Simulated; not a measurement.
# Bands, cutoff and cost in G0W0 for GaN (honeycomb monolayer)

How do accuracy and time trade against each other in G0W0 on GaN (honeycomb monolayer)?

Calculated with an electronic-structure code; G0W0 on PBEsol, plane waves, PAW; PAW set soft_1.

## (1) Set-up

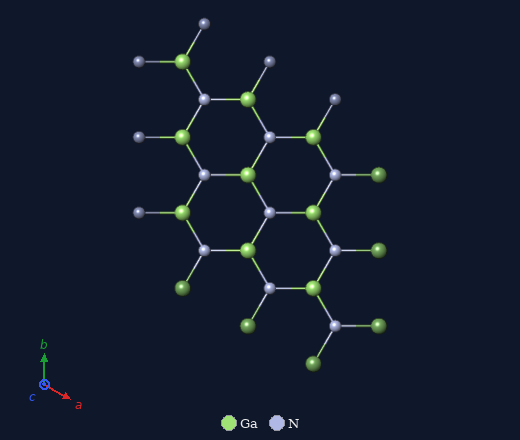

The starting structure, seen from above (gallium green, nitrogen light blue). 3×3×1 cells are drawn. Some periodic images of atoms are drawn too.

The cell holds 2 atoms: 1 Ga and 1 N. Its edges and angles: a = 3.179 Å, b = 3.179 Å, c = 23.200 Å, α = 90.0°, β = 90.0°, γ = 120.0°. Vacuum lies along c.

The structure was relaxed with PBEsol-D3(BJ). The runs that relaxed it are not among those shown. The Coulomb interaction is cut off across the vacuum.

## (2) 121 empty bands, screening to 41 eV

Now the one-shot GW correction: screening in the RPA, then the self-energy of the levels asked for. This step takes PAW set soft_1 files.

input.yaml reads:

```yaml
crystal:
  lattice:
    - [3.1787519589, 0.0, 0.0]
    - [-1.5893759795, 2.7528799488, 0.0]
    - [0.0, 0.0, 23.2]
  atoms:
    - { symbol: Ga, position: [0.3333333333, 0.6666666667, 0.5] }
    - { symbol: "N", position: [0.6666666667, 0.3333333333, 0.5] }
  periodic: [true, true, false]
kpoints:
  mp_grid: { grid: [6, 6, 1] }
hamiltonian:
  xc: pbesol
  pseudopotentials: { kind: paw, paw: { folder: soft_1 }, xc_functional: pbe }
scf:
  occupations: { method: fixed }
gw:
  n_empty_bands: 121
  ecut_chi: 41
  qp_bands: [v2, c2]
  qp_kpoints: band_edges
  screening: { model: contour_deformation }
```

Started as:

```bash
> dft run input.yaml --threads 8 --pin off --max-ram 17510MiB --backend cpu --events-out ev --progress --plain --runs-dir out
```

Numbers of over 12 decimals in the logs are rounded to 6 here.

Output:

```text
Engine: dft, aarch64-unknown-linux-gnu
Pseudopotentials: kind: paw
Pseudopotential: Ga, paw, valence charge 13, recommended cutoff 420 eV (normal), soft_1/Ga.paw
Pseudopotential: N, paw, valence charge 5, recommended cutoff 420 eV (normal), soft_1/N.paw
Functional definition: PBEsol
  exchange = pbesol_x
  correlation = pbesol_c
Crystal: 2 atoms, lattice volume = 203.017 Å³
Basis set: ecut = 420 eV, 3989 PW (Γ)
Bands: 13, of which v1, the nominal top of the filled ones, is band 9 counted from 1 (8 counted from 0)
Symmetry: 12 space group operations
Space group: P-6m2 (ITA 187), of the structure as read, at distance tolerance 5.9e-5 Å
k-points: 7 of 36 (time reversal used)
Non-local potential: Ga, projectors of the file, l = 0: 2, l = 1: 2, l = 2: 3, l = 3: 1
Non-local potential: N, projectors of the file, l = 0: 2, l = 1: 2, l = 2: 1
PAW form: soft (Blöchl's): semilocal exchange-correlation on the pseudo side does not see the compensation charge
PAW frozen core: Ga, regenerated for the run's functional, and the local potential with it (the file was generated under x = pbe(κ = 0.804, μ = 0.219515), c = pbe(β = 0.066725))
PAW frozen core: N, regenerated for the run's functional, and the local potential with it (the file was generated under x = pbe(κ = 0.804, μ = 0.219515), c = pbe(β = 0.066725))
PAW one-centre angular grid: Ga, 590 points (default); XC on 64 Gauss nodes
PAW one-centre angular grid: N, 110 points (default); XC on 64 Gauss nodes
Initial density: superposition of atomic densities (neutral atoms: chi_scale 0, normalization atom)
Initial wavefunctions: pseudopotential atomic-orbital guess
Functional: x = pbesol(κ = 0.804, μ = 0.123457), c = pbesol(β = 0.046)
SCF iter   1: F=—  HF=-4124.590954 eV  |F-HF|=—  |Δ(HF+E_count)|=         —  Δρ=5.95e-2  dr2=9.38e0  ethr=3.10e-3  ⟨swp⟩=6.0  Hψ=536  notcnv=0  defer=14
preconditioner: auto → none  [insulator: Δε(μ)=4.419 eV  Ē_g=17.059 eV  n_scr=12 (ndim 8)  ℏωp=11.1 eV  f_vac=0.785  ε∞_Penn≈1.4]
SCF iter   2: F=—  HF=-4122.856245 eV  |F-HF|=—  |Δ(HF+E_count)|=    1.73e0  Δρ=4.49e-2  dr2=3.47e0  ethr=3.10e-3  ⟨swp⟩=4.1  Hψ=295  notcnv=0  defer=13
SCF iter   3: F=—  HF=-4121.973344 eV  |F-HF|=—  |Δ(HF+E_count)|=   8.83e-1  Δρ=9.48e-3  dr2=1.07e-1  ethr=3.10e-3  ⟨swp⟩=2.9  Hψ=250  notcnv=0  defer=13
SCF iter   4: F=—  HF=-4121.970451 eV  |F-HF|=—  |Δ(HF+E_count)|=   2.89e-3  Δρ=3.62e-3  dr2=2.08e-2  ethr=5.94e-4  ⟨swp⟩=3.1  Hψ=201  notcnv=0  defer=14
SCF iter   5: F=—  HF=-4121.958792 eV  |F-HF|=—  |Δ(HF+E_count)|=   1.17e-2  Δρ=1.12e-3  dr2=3.39e-3  ethr=1.15e-4  ⟨swp⟩=2.7  Hψ=189  notcnv=0  defer=14
SCF iter   6: F=—  HF=-4121.957745 eV  |F-HF|=—  |Δ(HF+E_count)|=   1.05e-3  Δρ=4.46e-4  dr2=3.64e-4  ethr=1.88e-5  ⟨swp⟩=2.3  Hψ=135  notcnv=0  defer=14
SCF iter   7: F=—  HF=-4121.957650 eV  |F-HF|=—  |Δ(HF+E_count)|=   9.50e-5  Δρ=5.72e-5  dr2=6.30e-6  ethr=2.02e-6  ⟨swp⟩=2.4  Hψ=177  notcnv=0  defer=14
SCF iter   8: F=—  HF=-4121.957647 eV  |F-HF|=—  |Δ(HF+E_count)|=   2.35e-6  Δρ=1.04e-5  dr2=1.79e-7  ethr=3.50e-8  ⟨swp⟩=3.3  Hψ=205  notcnv=0  defer=13
SCF iter   9: F=-4121.957647 eV  HF=-4121.957647 eV  |F-HF|=5.93e-9  |Δ(HF+E_count)|=   4.88e-8  Δρ=1.79e-6  dr2=4.56e-9  ethr=5.56e-10  ⟨swp⟩=8.9  Hψ=506  notcnv=0
SCF 1 converged in 9 iterations: F = -4121.957647 eV  dr2 = 4.56e-9
  greatest PAW one-centre occupation: 0.996 electrons in one spin orbital (limit 2), on the Ga atom at site 0 (counted from 0), in its partial waves of l = 2
NSCF: frozen V_eff on 7 k-points
G₀W₀ screening: q 1/7
[... further progress lines ...]
SCF converged after 9 iterations
Free energy (F): -4121.957647 eV
Harris-Foulkes:  -4121.957647 eV  (|F-HF|=5.93e-9)
Internal energy: -4121.957647 eV  (E = F + TS)
E sigma→0 (E₀):  -4121.957647 eV
Fermi energy:    -5.385014 eV
--- Per-component energies (eV) ---
  E_band       = -270.837022
  E_kinetic    = 238.896834
  E_local      = -19141.796526  (includes V_loc(G=0)·N_el)
  E_nonlocal   = -54.938523
  E_hartree    = 9624.111514
  E_xc         = -120.332313
  E_vxc        = -129.178385  (∫ρ·V_xc dr)
  E_paw        = -2078.010473  (= ΣΔE_a)
  E_vpaw       = -432.046305  (= ΣTr[D̂ρ^β])
  E_aug_tail   = 0.000615  (compensation charges beyond the density's cutoff)
  E_ewald      = 7409.220146
  E_core_change = 0.891078  (= ΣΔE_core)
  E_smearing   = -0.000000  (= −TS)
  E_closure    = -0.000000  (closes the sum)
  Σ components = -4121.957647   (vs F -4121.957647, Δ=0.00e0)
--- Band table (eV; the first three rows and the last of 7) ---
  k-point 0: bands = [... 5 lower, -17.7818, -8.0776, -5.6199, -5.6199, -3.0336, -0.4585 (-0.4633°), -0.0697, 0.6370]
  k-point 1: bands = [... 5 lower, -17.6340, -7.6330, -7.5033, -6.1562, -1.8112, -0.1127 (-0.1143°), 0.5829, 1.0664]
  k-point 2: bands = [... 5 lower, -17.1104, -10.2003, -7.0843, -6.5205, -0.4264, -0.0043, 1.9031, 2.3286]
  k-point 6: bands = [... 5 lower, -16.1933, -11.0143, -9.7908, -5.3850, -0.2608, 2.2373, 3.5387, 4.0737]
  ° read free of the cell's end (the report's vacuum.weakly_bound_levels)
--- G₀W₀: contour deformation, 6 samples at zero and on the imaginary axis and 2 off it, 36 q-points, 121 empty bands' worth ---
  eigenvalues of the whole cell's RPA ε∞ on this k-mesh (on a slab, of 1 + 4πα/V) = 1.1004, 1.8029, 1.8029; static W/v taken at q = 0 is 0.712916
  gw.qp_kpoints: band_edges: 7 of 7 stored k-points solved, in 1 pass; an edge of the gap read off the rows below is read off those points alone
  `?` marks the rows in doubt; gw_qp.tsv's column doubts and the gw_qp event give each row's grounds
    ik  band        ε_KS         Σx   Σc(E_QP)       V_xc       Z   E_QP_lin       E_QP  E_QP is
     0     8     -5.6199   -24.7838     3.1622   -20.8782  0.7624    -6.3776    -6.3633  root
     0     9     -5.6199   -24.7838     3.1622   -20.8782  0.7624    -6.3776    -6.3633  root
     0    10     -3.0336    -8.5446    -2.7962   -12.4786  0.8110    -1.8621    -1.8959  root
     0    11     -0.4585    -2.1456    -1.3143    -3.9977  0.8749     0.0847     0.0793  root
     1     8     -7.5033   -23.5923     3.3051   -19.3906  0.7462    -8.4263    -8.3999  root
     1     9     -6.1562   -24.0449     3.2591   -20.0334  0.7578    -6.9238    -6.9085  root
     1    10     -1.8112    -7.9269    -2.6200   -11.6783  0.8076    -0.6443    -0.6798  root
     1    11     -0.1127    -3.1866    -1.6707    -5.6125  0.8500     0.6526     0.6425  root
     2     8     -7.0843   -22.8289     3.4592   -18.6270  0.7481    -7.8431    -7.8270  root
     2     9     -6.5205   -19.1928     3.2548   -14.9858  0.7389    -7.5035    -7.4728  root
     2    10     -0.4264    -7.7761    -3.1554   -12.2370  0.7972     0.9351     0.8792  root
     2    11     -0.0043    -6.0045    -2.8268   -10.0651  0.7954     1.2773     1.2295  root
     3     8     -7.5000   -22.2551     3.5495   -17.9802  0.7435    -8.2411    -8.2253  root
     3     9     -5.7414   -20.5410     3.2430   -16.4565  0.7440    -6.6042    -6.5830  root
     3    10     -0.5847    -5.3876    -3.0744    -9.6236  0.8031     0.6178     0.5769  root
     3    11      0.0080    -9.2371    -3.5336   -14.2705  0.7920     1.5882     1.5078  root
     4     8     -7.3398   -22.5150     3.4248   -18.3060  0.7457    -8.1432    -8.1239  root
     4     9     -6.8447   -18.7928     3.3034   -14.5033  0.7353    -7.8660    -7.8309  root
     4    10     -0.4638    -6.7552    -2.8046   -10.7048  0.8024     0.7221     0.6813  root
     4    11      0.1431    -5.5195    -2.5665    -9.2528  0.8024     1.3506     1.3099  root
     5     8     -8.4702   -21.4351     3.6613   -16.9813  0.7303    -9.2852    -9.2626  root
     5     9     -5.7938   -20.3423     3.2114   -16.2759  0.7442    -6.6709    -6.6487  root
     5    10     -0.2785    -5.7330    -3.1174   -10.0841  0.7959     1.0034     0.9553  root
     5    11      1.0178    -8.4638    -3.5449   -13.4759  0.7744     2.5787     2.4850  root
     6     8     -9.7908   -20.2173     4.0038   -15.3927  0.7020   -10.6413   -10.6116  root
     6     9     -5.3850   -21.1702     3.2271   -17.1578  0.7456    -6.1879    -6.1703  root
     6    10     -0.2608    -5.3374    -3.3367    -9.9259  0.7947     1.0413     0.9910  root
     6    11      2.2373    -9.4475    -4.1862   -15.3048  0.7407     4.0776     3.9083  root ?
```

Wall time 8 s (8 threads of Arm Neoverse V1, shared host); peak memory 1.2 GiB; 54 s of CPU time.

Reading the cycles: dr2 is the Hartree energy of the density residual (eV), the measure of convergence; HF is the Harris–Foulkes estimate of the energy, which meets the free energy F at convergence.

This step gave:

| Property | Result |
| --- | --- |
| bands summed | 130 |
| plane waves in the screening matrix | 127 |
| q-points in the mesh | 36 |
| G0W0 gap on the mesh | 4.274 eV |
| k of the valence top | 0.3333, 0.3333, 0 |
| k of the conduction bottom | 0, 0, 0 |
| starting gap on the mesh | 2.351 eV |
| Z at the valence top | 0.7456 |
| Z at the conduction bottom | 0.8110 |
| least direct G0W0 gap on the computed points | 4.467 eV |

The gap on the mesh goes from 2.35 eV to 4.27 eV, a correction of +1.92 eV. Between the two edge states, bare exchange in place of the xc potential would open the gap by 7.95 eV, and correlation takes back 6.02 eV.

## (3) 299 empty bands, screening to 75 eV

Another rung: the empty bands reach about as high as the screening cutoff, so the two stay in balance.

Edit input.yaml of step 2 so:

```diff
@@ -16,5 +16,6 @@
   occupations: { method: fixed }
+  convergence: { dr2_threshold: 1.0e-10 }
 gw:
-  n_empty_bands: 121
-  ecut_chi: 41
+  n_empty_bands: 299
+  ecut_chi: 75.0
   qp_bands: [v2, c2]
```

Output:

```text
[...]
Crystal: 2 atoms, lattice volume = 203.017 Å³
Basis set: ecut = 420 eV, 3989 PW (Γ)
Bands: 13, of which v1, the nominal top of the filled ones, is band 9 counted from 1 (8 counted from 0)
[... 1 set-up line as in the run before ...]
[...]
k-points: 7 of 36 (time reversal used)
[...]
SCF iter   1: F=—  HF=-4124.590954 eV  |F-HF|=—  |Δ(HF+E_count)|=         —  Δρ=5.95e-2  dr2=9.38e0  ethr=3.10e-3  ⟨swp⟩=6.0  Hψ=536  notcnv=0  defer=14
[...]
SCF iter  10: F=-4121.957647 eV  HF=-4121.957647 eV  |F-HF|=2.91e-11  |Δ(HF+E_count)|=   1.41e-9  Δρ=1.69e-7  dr2=3.21e-11  ethr=1.00e-12  ⟨swp⟩=8.9  Hψ=640  notcnv=0
SCF 1 converged in 10 iterations: F = -4121.957647 eV  dr2 = 3.21e-11
[...]
NSCF: frozen V_eff on 7 k-points
G₀W₀ screening: q 1/7
[... further progress lines ...]
SCF converged after 10 iterations
Free energy (F): -4121.957647 eV
[...]
Internal energy: -4121.957647 eV  (E = F + TS)
E sigma→0 (E₀):  -4121.957647 eV
Fermi energy:    -5.385036 eV
[...]
--- Band table (eV; the first three rows and the last of 7) ---
  k-point 0: bands = [... 5 lower, -17.7820, -8.0776, -5.6200, -5.6200, -3.0337, -0.4586 (-0.4633°), -0.0697, 0.6370]
  k-point 1: bands = [... 5 lower, -17.6341, -7.6330, -7.5033, -6.1562, -1.8113, -0.1128 (-0.1144°), 0.5828, 1.0664]
  k-point 2: bands = [... 5 lower, -17.1105, -10.2004, -7.0843, -6.5206, -0.4265, -0.0044, 1.9031, 2.3285]
  k-point 6: bands = [... 5 lower, -16.1935, -11.0144, -9.7909, -5.3850, -0.2609, 2.2372, 3.5386, 4.0736]
  ° read free of the cell's end (the report's vacuum.weakly_bound_levels)
[...]
bands read: the sum over 308 bands ends inside a degenerate multiplet in 1 slot, whose members it reads at an even weight; the widest, k=0: bands 308 to 309 (counted from 1) at 1/2 each
[...]
0     8     -5.6200   -24.7838     2.9362   -20.8781  0.7572    -6.6143    -6.5895  root
     0     9     -5.6200   -24.7838     2.9362   -20.8781  0.7572    -6.6143    -6.5895  root
     0    10     -3.0337    -8.5446    -2.8438   -12.4786  0.8072    -1.9146    -1.9435  root
     0    11     -0.4586    -2.1456    -1.3712    -3.9977  0.8749     0.0266     0.0224  root
     1     8     -7.5033   -23.5923     3.1317   -19.3905  0.7425    -8.6118    -8.5733  root
     1     9     -6.1562   -24.0448     3.0229   -20.0333  0.7535    -7.1721    -7.1448  root
     1    10     -1.8113    -7.9269    -2.7071   -11.6783  0.8049    -0.7388    -0.7669  root
     1    11     -0.1128    -3.1866    -1.7605    -5.6126  0.8492     0.5611     0.5527  root
[...]
5    11      1.0178    -8.4638    -3.7140   -13.4760  0.7723     2.3785     2.3158  root
     6     8     -9.7909   -20.2172     3.7763   -15.3927  0.7035   -10.8893   -10.8391  root
     6     9     -5.3850   -21.1702     3.0440   -17.1578  0.7388    -6.3808    -6.3534  root
     6    10     -0.2609    -5.3374    -3.5377    -9.9259  0.7941     0.8222     0.7899  root
     6    11      2.2372    -9.4475    -4.4126   -15.3048  0.7358     3.7943     3.6818  root ?
```

Run time: 35 s. Hardware: 8 threads; peak memory 2.9 GiB.

This step gave:

```yaml
bands_summed: 308
plane_waves_in_the_screening_matrix: 297
q_points_in_the_mesh: 36
g0w0_gap_on_the_mesh: 4.410 eV
k_of_the_valence_top: 0.3333, 0.3333, 0
k_of_the_conduction_bottom: 0, 0, 0
starting_gap_on_the_mesh: 2.351 eV
z_at_the_valence_top: 0.7388
z_at_the_conduction_bottom: 0.8072
least_direct_g0w0_gap_on_the_computed_points: 4.646 eV
```

Against the run with 6×6×1 mesh, 121 empty bands, screening to 41 eV, PAW set soft_1 files, the gap moves by +0.14 eV.

## (4) Side by side

Times are wall times on 8 threads of Arm Neoverse V1, shared host, good to a factor of about two.

```csv
mesh,files,frequency,bands summed,cutoff (eV),start (eV),G0W0 (eV),time,host memory (GiB)
6×6×1,PAW set soft_1,contour deformation,130,41,2.351,4.274,8 s,1.2
6×6×1,PAW set soft_1,contour deformation,308,75,2.351,4.410,35 s,2.9
```

How the two edges are built up, in eV (the quasiparticle level is the starting level plus Σx plus Σc less Vxc):

```csv
run,edge,start,Σx,Σc,Vxc,Z,QP
130 bands,valence top,-5.38,-21.17,3.23,-17.16,0.75,-6.17
130 bands,conduction bottom,-3.03,-8.54,-2.80,-12.48,0.81,-1.90
308 bands,valence top,-5.38,-21.17,3.04,-17.16,0.74,-6.35
308 bands,conduction bottom,-3.03,-8.54,-2.84,-12.48,0.81,-1.94
```

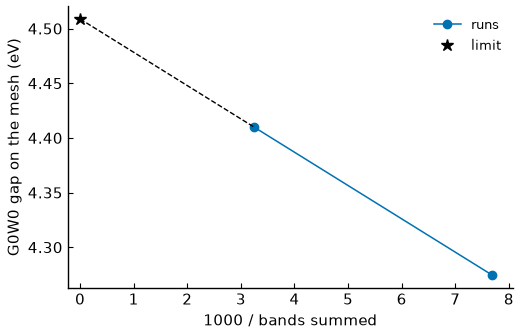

The gap against one over the number of bands; the dashed line carries the two highest rungs to the limit.

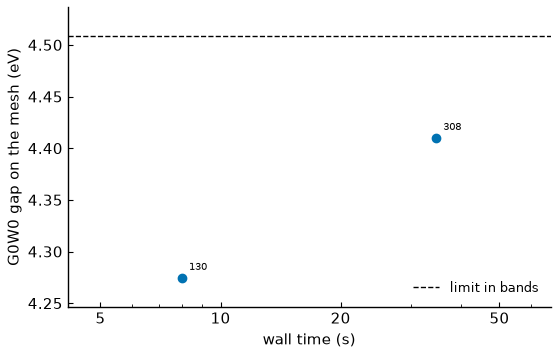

Result against wall time.

## (5) Outcome

| Item | Value |
| --- | --- |
| 130 bands, 41 eV | 4.274 eV |
| 308 bands, 75 eV | 4.410 eV |
| estimated limit in bands and cutoff | 4.51 eV |
| mesh and start | 6×6×1, PBEsol |

**Reading.** A line in one over the bands through the two rungs gives 4.51 eV, +0.10 eV from the top rung; with two points alone it is an unchecked estimate. The rungs stand 0.23 eV (130 bands) and 0.10 eV (308 bands) from it. From 130 to 308 bands the gap moves by +0.14 eV while the time grows 4.3-fold. Σc changes by −0.18 eV at the valence top and −0.05 eV at the conduction bottom, so the valence edge carries most of the change. The mesh in the plane is coarse for a sheet; gap and any exciton binding can still move on denser ones. The many-body steps are scalar-relativistic: spin-orbit coupling is not in them.

[Paths, hosts, dates, memory and timing lines, banners, echoed tables and standing remarks are left out of the program output.]

[Logs are printed without paths, hosts, clocks, repeated set-up lines and the standing remarks that a program may print on its own settings, such as how far it seeks lower states.]

[Runs of the session that timed out or met a known fault of the program may be left out.]

[Cells called generated may have been cut or substituted from an entry of the Crystallography Open Database or the Materials Project.]

[Hosts, paths, dates, database ids (printed as entryN), source tags and the programs' standing remarks are cut or masked in the printed files.]
